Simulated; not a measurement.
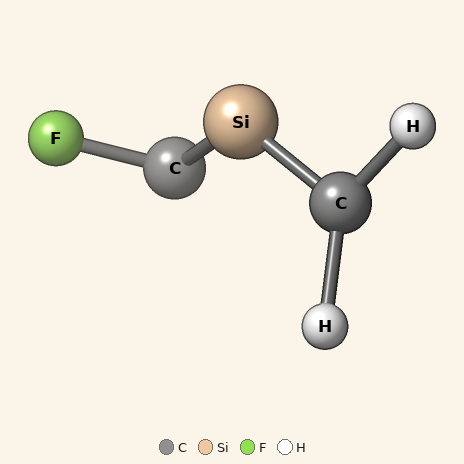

The picture shows the input geometry.

Input file:

```yaml
crystal:
  periodic: [false, false, false]
  atoms:
    - {symbol: C, position_ang: [-0.598215, 0.711287, -0.243875]}
    - {symbol: Si, position_ang: [-0.027821, -0.437767, -0.329583]}
    - {symbol: C, position_ang: [1.178028, -0.669278, 0.290501]}
    - {symbol: F, position_ang: [1.162638, -1.682269, 0.706498]}
    - {symbol: H, position_ang: [-0.775205, 1.254145, 0.739661]}
    - {symbol: H, position_ang: [-0.939424, 0.823881, -1.163202]}
basis:
  gaussian: {orbitals: def2-SVPD}
total_charge: -1
hamiltonian: {xc: pbe, dispersion: d4}
relax: {f_tol: 0.03, max_steps: 250}
```

It was started with:

```sh
dft run in.yaml --threads 2 --pin off --events-out ev --progress --plain --max-ram 4352MiB
```

Output (its end):

```
879 factors; their error is unknown
mean field -12682.23078111 eV, -466.0633848811 hartree, gradient 2.0e-5 eV, S^2 0.000000; 1 other end points of the search recorded, 0 dependent functions left out
the calculation of the forces begins
reference -12682.23082626 eV, -466.0633865402 hartree; 19, 19 occupied and 84, 84 virtual orbitals, 879 factors
Total energy: -12682.35988434 eV, -466.0681293372 hartree
Atom 0 at    -0.834101     1.066230    -0.343822 Å, force    -0.004335    -0.000781    -0.002228 eV/Å
Atom 1 at    -0.057246    -0.464479     0.103344 Å, force     0.009234     0.005331     0.003684 eV/Å
Atom 2 at     1.546694    -1.116733     0.414490 Å, force    -0.011095    -0.004748    -0.000090 eV/Å
Atom 3 at     1.847715    -2.424558     0.782453 Å, force     0.003339     0.002301    -0.000387 eV/Å
Atom 4 at    -1.317002     1.701376     0.419893 Å, force     0.003201    -0.004983    -0.002467 eV/Å
Atom 5 at    -1.186058     1.238163    -1.376358 Å, force    -0.000345     0.002879     0.001488 eV/Å
Dipole moment:    -0.160436    -0.236337     0.051494 e Å
```

Timing: the calculation behind this (6 atoms in its input) needed 30 s (wall time) on 2 threads of Arm Neoverse V2. The host was shared, and the program was a development build.
